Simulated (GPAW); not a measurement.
# Ni3 Cu5 Ni3 111: which magnetic order is lowest, part 2 of 2

Does Ni3 Cu5 Ni3 111 prefer parallel or opposed moments, or none?

GPAW 26.7.0; PBE; plane waves with GPAW's PAW setups, scalar-relativistic.

So far. Step 2 (Run 1 (ferro ++++++)): After 71 cycles the largest moment stands at 0.749 μB.

## Step 3: Order 2, typed as antiferro +++---

Reversing part of the moments tests the sign of the couplings between them.

Contents of order2.py:

```python
import json
import numpy as np
from ase import Atoms
from ase.parallel import paropen, parprint
from gpaw import GPAW

atoms = Atoms(['Ni', 'Ni', 'Ni', 'Cu', 'Cu', 'Cu', 'Cu', 'Cu', 'Ni', 'Ni', 'Ni'],
    cell=[[2.556191, 0.0, 0.0],
         [-1.278096, 2.213726, 0.0],
         [0.0, 0.0, 32.057584]],
    scaled_positions=[[0.0, 0.0, 0.187163],
         [0.333333, 0.666667, 0.24725],
         [0.666667, 0.333333, 0.307337],
         [0.0, 0.0, 0.369904],
         [0.333333, 0.666667, 0.434952],
         [0.666667, 0.333333, 0.5],
         [0.0, 0.0, 0.565048],
         [0.333333, 0.666667, 0.630096],
         [0.666667, 0.333333, 0.692663],
         [0.0, 0.0, 0.75275],
         [0.333333, 0.666667, 0.812837]],
    pbc=True,
    magmoms=[0.8, 0.8, 0.8, 0.0, 0.0, 0.0, 0.0, 0.0, -0.8, -0.8, -0.8])
atoms.calc = GPAW(mode={'name': 'pw', 'ecut': 450},
    xc='PBE',
    kpts={'size': (20, 20, 1), 'gamma': True},
    occupations={'name': 'fermi-dirac', 'width': 0.05},
    convergence={'density': 1e-05, 'energy': 1e-05},
    maxiter=200,
    mixer={'name': 'pulay', 'beta': 0.03, 'nmaxold': 8, 'weight': 100},
    symmetry={'tolerance': 1e-4},
    txt='order2.txt')
e = atoms.get_potential_energy(force_consistent=True)
res = {'free_energy': e, 'energy_sigma0': atoms.get_potential_energy(), 'fermi_energy': atoms.calc.get_fermi_level()}
res['moments'] = atoms.get_magnetic_moments().tolist()
res['total'] = atoms.get_magnetic_moment()
parprint('site moments (muB):', np.round(res['moments'], 3))
parprint(f"total moment: {res['total']:.3f} muB")
parprint(f'free energy: {e:.6f} eV')
atoms.calc.write('order2.gpw')
with paropen('results.json', 'w') as f:
    json.dump(res, f)
```

Launch:

```
$ OMP_NUM_THREADS=1 mpirun -n 4 gpaw python order2.py > order2.log
```

Numbers of over 12 decimals in the logs are rounded to 6 here.

What it wrote:

```text
site moments (muB): [ 0.754  0.725  0.494 -0.001 -0.002 -0.     0.002  0.001 -0.494 -0.725
 -0.754]
total moment: -0.000 muB
free energy: -60.229108 eV

--- order2.txt ---
Input parameters:
  mode=PW(ecut=450),
  convergence={'density': 1e-05, 'energy': 1e-05},
  kpts=MonkhorstPack(size=(20, 20, 1), gamma=True),
  maxiter=200,
  mixer=Pulay(name='pulay', nmaxold=8, beta=0.03, weight=100, sigma=0.015, g_ss=None),
  occupations=Occupations(name='fermi-dirac', width=0.05),
  symmetry=Symmetry(tolerance=0.0001),
  xc=XC(name='PBE')

Diagonalizing LCAO Hamiltonian
Converting LCAO to pw mode

        Ni

       Ni

           Ni

        Cu

       Cu

           Cu

        Cu

       Cu

           Ni

        Ni

       Ni

Atoms  # Å, Bohr magnetons
|    | symbol |         x |        y |         z |    initial magnetic moments |
|----|--------|-----------|----------|-----------|-----------------------------|
|  0 |     Ni |  0.000000 | 0.000000 |  5.999994 | ( 0.0000,  0.0000,  0.8000) |
|  1 |     Ni | -0.000002 | 1.475818 |  7.926238 | ( 0.0000,  0.0000,  0.8000) |
|  2 |     Ni |  1.278097 | 0.737908 |  9.852482 | ( 0.0000,  0.0000,  0.8000) |
|  3 |     Cu |  0.000000 | 0.000000 | 11.858229 | ( 0.0000,  0.0000,  0.0000) |
|  4 |     Cu | -0.000002 | 1.475818 | 13.943510 | ( 0.0000,  0.0000,  0.0000) |
|  5 |     Cu |  1.278097 | 0.737908 | 16.028792 | ( 0.0000,  0.0000,  0.0000) |
|  6 |     Cu |  0.000000 | 0.000000 | 18.114074 | ( 0.0000,  0.0000,  0.0000) |
|  7 |     Cu | -0.000002 | 1.475818 | 20.199355 | ( 0.0000,  0.0000,  0.0000) |
|  8 |     Ni |  1.278097 | 0.737908 | 22.205102 | ( 0.0000,  0.0000, -0.8000) |
|  9 |     Ni |  0.000000 | 0.000000 | 24.131346 | ( 0.0000,  0.0000, -0.8000) |
| 10 |     Ni | -0.000002 | 1.475818 | 26.057590 | ( 0.0000,  0.0000, -0.8000) |

Unit cell  # Å
| periodic |         x |        y |         z |   lengths |     angles |
|----------|-----------|----------|-----------|-----------|------------|
|      yes |  2.556191 | 0.000000 |  0.000000 |  2.556191 |  90.000000 |
|      yes | -1.278096 | 2.213726 |  0.000000 |  2.556191 |  90.000000 |
|      yes |  0.000000 | 0.000000 | 32.057584 | 32.057584 | 120.000014 |

Number of symmetries: 6

BZ-sampling:
  Number of BZ points: 400
  Number of IBZ points: 44

  Monkhorst-Pack size: [20, 20, 1]
  Monkhorst-Pack shift: [0.025, 0.025, 0.0]

Plane wave coefficients: 4029
Cutoff: 450.000000 eV

Spin-components: 2 (collinear spins)
Bands:           95
Projectors:      66
Spin-degeneracy: 1
Datatype:        complex128

Parallelization:
  kpt:    4
  domain: 1
  band:   1

Density:
  Valence electrons: 151.0
  Components: 2
  Grid points: [ 14  14 160]
  Charge: 0.0  # |e|

Potential:
  Grid points: [ 14  14 160]

[... setups left out ...]
Reference energy: -473315.249889  # eV

eigensolver:
  PPCG
  Converge bands: occupied
  niter=2

density mixing:
  Pulay-Mixer
  Linear mixing parameters: 0.03
  Old densities: 8
  Fourier metric: weight=100, sigma=0.015

occupation numbers:
  Fermi-Dirac:
    width: 0.0500  # eV

poisson solver:
  ecut: 3600.000000  # eV

xc functional:
  name: PBE with 2 nearest neighbor stencil

convergence criteria:
- Maximum integral of absolute [dens]ity change: 1e-05 electrons / valence electron
- Maximum [total energy] change in last 3 cyles: 1e-05 eV / valence electron
- Maximum integral of absolute [eigenst]ate change: 4e-08 eV^2 / valence electron
maximum number of iterations: 200

SCF iterations
|iter     |      energy | eigst |  dens |  magmom |
|---------|-------------|-------|-------|---------|
|iter:   1|       0s |  -91.215566 | +0.59 |       |  +0.0000|
|iter:   2|      18s | -253.195033 | +1.41 | -0.72 |  +0.0000|
|iter:   3|      36s |  -70.176095 | +0.11 | -0.54 |  +0.0000|
|iter:   4|      53s |  -63.524648 | -0.95 | -0.99 |  -0.0005|
|iter:   5|      71s |  -66.651541 | -1.68 | -1.20 |  +0.0169|
|iter:   6|      88s |  -61.858171 | -1.83 | -1.01 |  +0.0130|
|iter:   7|     106s |  -61.215436 | -1.77 | -1.22 |  +0.0383|
|iter:   8|     123s |  -60.730863 | -2.44 | -1.30 |  +0.0315|
|iter:   9|     141s |  -60.332596 | -1.72 | -1.38 |  +0.0186|
|iter:  10|     158s |  -60.124200 | -2.39 | -1.45 |  +0.0193|
[... 47 iterations left out ...]
|iter:  58|     939s |  -60.181535c| -8.17c| -4.58 |  +0.0001|
|iter:  59|     947s |  -60.181534c| -7.95c| -4.60 |  +0.0001|
|iter:  60|     955s |  -60.181533c| -8.20c| -4.64 |  +0.0001|
|iter:  61|     963s |  -60.181534c| -8.21c| -4.67 |  +0.0001|
|iter:  62|     977s |  -60.181531c| -7.54c| -4.71 |  +0.0000|
|iter:  63|     986s |  -60.181531c| -7.71c| -4.81 |  +0.0000|
|iter:  64|     994s |  -60.181531c| -8.00c| -4.86 |  +0.0000|
|iter:  65|    1002s |  -60.181531c| -8.33c| -4.88 |  +0.0000|
|iter:  66|    1010s |  -60.181530c| -7.49c| -4.90 |  +0.0000|
|iter:  67|    1019s |  -60.181531c| -7.93c| -5.08c|  -0.0000|

Converged in 67 steps
Energy contributions relative to reference atoms: (reference = -473315.249889)

Energy contributions:
  Kinetic:         -26.835368
  Coulomb:          23.610021
  Zero:              1.358127
  External:          0.000000
  Xc:              -58.266735
  Entropy:          -0.095154
  Spinorbit:         0.000000
  ----------------------------
  Free energy:     -60.229108
  Extrapolated:    -60.181531

dipole moment: (-12.724073, -17.584562, -0.000008)  # |e|*Ang

Total magnetic moment: (0.000000, 0.000000, -0.000006)

Local magnetic moments
|        x |        y |         z |
|----------|----------|-----------|
| 0.000000 | 0.000000 |  0.753831 |  # Ni   0
| 0.000000 | 0.000000 |  0.724551 |  # Ni   1
| 0.000000 | 0.000000 |  0.494299 |  # Ni   2
| 0.000000 | 0.000000 | -0.001246 |  # Cu   3
| 0.000000 | 0.000000 | -0.001553 |  # Cu   4
| 0.000000 | 0.000000 | -0.000001 |  # Cu   5
| 0.000000 | 0.000000 |  0.001551 |  # Cu   6
| 0.000000 | 0.000000 |  0.001247 |  # Cu   7
| 0.000000 | 0.000000 | -0.494293 |  # Ni   8
| 0.000000 | 0.000000 | -0.724549 |  # Ni   9
| 0.000000 | 0.000000 | -0.753837 |  # Ni  10

Fermi level: 4.163
Eigenvalues  # (at kpt = [-0.000, -0.000, 0.000])
| band index |      eig [eV] | occ [0-1] |      eig [eV] | occ [0-1] |
|------------|---------------|-----------|---------------|-----------|
|          0 |       -60.109 |     1.000 |       -60.109 |     1.000 |
|        ... |               |           |               |           |
|         73 |         3.147 |     1.000 |         3.147 |     1.000 |
|         74 |         3.148 |     1.000 |         3.148 |     1.000 |
|         75 |         3.500 |     1.000 |         3.500 |     1.000 |
|         76 |         3.500 |     1.000 |         3.500 |     1.000 |
|         77 |         3.535 |     1.000 |         3.535 |     1.000 |
|         78 |         3.535 |     1.000 |         3.536 |     1.000 |
|         79 |         3.769 |     1.000 |         3.769 |     1.000 |
|         80 |         3.769 |     1.000 |         3.769 |     1.000 |
|         81 |         4.310 |     0.050 |         4.310 |     0.050 |
|         82 |         4.330 |     0.034 |         4.330 |     0.034 |
|         83 |         4.330 |     0.034 |         4.330 |     0.034 |
|         84 |         4.389 |     0.011 |         4.389 |     0.011 |
|         85 |         8.696 |     0.000 |         8.696 |     0.000 |
|         86 |         9.167 |     0.000 |         9.167 |     0.000 |
|         87 |         9.362 |     0.000 |         9.362 |     0.000 |
|         88 |        11.129 |     0.000 |        11.129 |     0.000 |
|        ... |               |           |               |           |
|         94 |        18.483 |     0.000 |        18.483 |     0.000 |

No gap
No difference between direct/indirect transitions
```

The job ended after 18 min (4 MPI ranks of Arm Neoverse V1, shared host; peak memory 1.6 GiB).

Spin moment in the augmentation sphere by atom:

```csv
atom,spin moment in the augmentation sphere (μB)
Ni1,0.754
Ni2,0.725
Ni3,0.494
Cu4,-0.001
Cu5,-0.002
Cu6,0.000
Cu7,0.002
Cu8,0.001
Ni9,-0.494
Ni10,-0.725
Ni11,-0.754
```

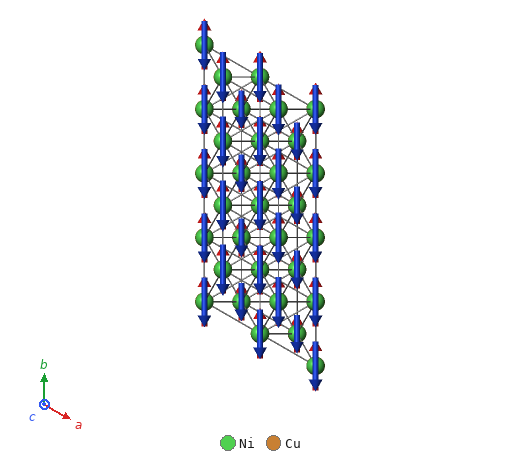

Spin moment in the augmentation sphere as arrows, the longest 0.754 μB. Up and down stand for the sign. Arrows give size and sign along the axis of quantisation, drawn up and down the page. The two directions have two colours. 2×4×1 cells are drawn. Some periodic images of atoms are drawn too.

This step gave:

```
magnetization : 0 μB
final state   : antiferromagnetic
```

It lies 0.441 meV a seeded atom under the first start, and its largest moment is 0.754 μB against 0.749 μB.

## Step 4: Energies of the orders

These are free energies at a smearing of 0.05 eV, so its entropy term is in the differences. They are divided by the number of seeded atoms, so that cells of unlike size compare.

Orders:

```csv
start,final state,typed order kept,energy over the lowest (meV a seeded atom),largest site moment (μB),net moment (μB a primitive cell),mesh matched,CPU time (s)
ferro ++++++,ferromagnetic,yes,0.4409,0.7487,3.643,yes,4673
antiferro +++---,antiferromagnetic,yes,0,0.7538,0,yes,4208
```

## Step 5: What came out

```
lowest state found  : antiferromagnetic (typed antiferro +++---)
largest site moment : 0.754 μB
next state          : ferromagnetic, 0.441 meV a seeded atom higher
```

**Reading.** The lowest state found is antiferromagnetic, reached from the start antiferro +++---, with moments up to 0.754 μB. The two lowest states lie so close that the mesh, the functional or spin–orbit coupling could swap them. This is the lowest of 2 finished starts, no proof of the ground state.

[Logs and program files are shortened in this print: banners, set-up blocks, solver, clock and traceback lines can be left out without a mark of their own.]

[Logs are printed without paths, hosts, clocks, repeated set-up lines and the standing remarks that a program may print on its own settings, such as how far it seeks lower states.]

[Hosts, paths, dates, database ids (printed as entryN), source tags and the programs' standing remarks are cut or masked in the printed files.]

[Where a cell is said to come from a database of computed structures, the database is the Materials Project.]
